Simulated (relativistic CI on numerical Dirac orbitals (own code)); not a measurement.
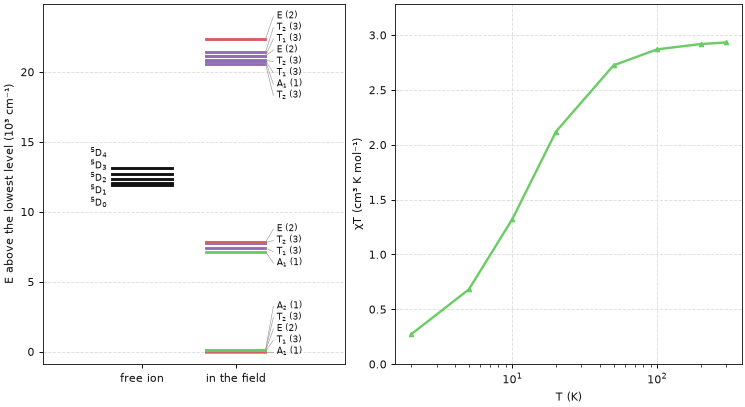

Fe⁴⁺ (3d⁴) in a field of Oh symmetry with 10Dq = 21,000 cm⁻¹. Labels give the double-group representation and, in brackets, the degeneracy; the lowest 17 of 91 levels are drawn. Computed by relativistic CI on Dirac orbitals, KLI exchange-only orbitals, Breit term, model QED, valence Slater integrals scaled by 0.9 (radial Dirac CI code). One open-shell configuration in a parametric field without covalency; powder susceptibility by Van Vleck's formula.

What does the figure show?

Answer. The free ion's lowest level is ⁵D₀. The ground level is A₁, a singlet, with total spin S = 1.99 (from expectation values). The next level lies at 29 cm⁻¹ (T₁). The field lowers the ground state by 11,900 cm⁻¹ against the free ion. χT is 0.272 cm³ K mol⁻¹ at 2 K, 2.72 at 50 K and 2.93 at 300 K, an effective moment of 4.84 μB at room temperature.
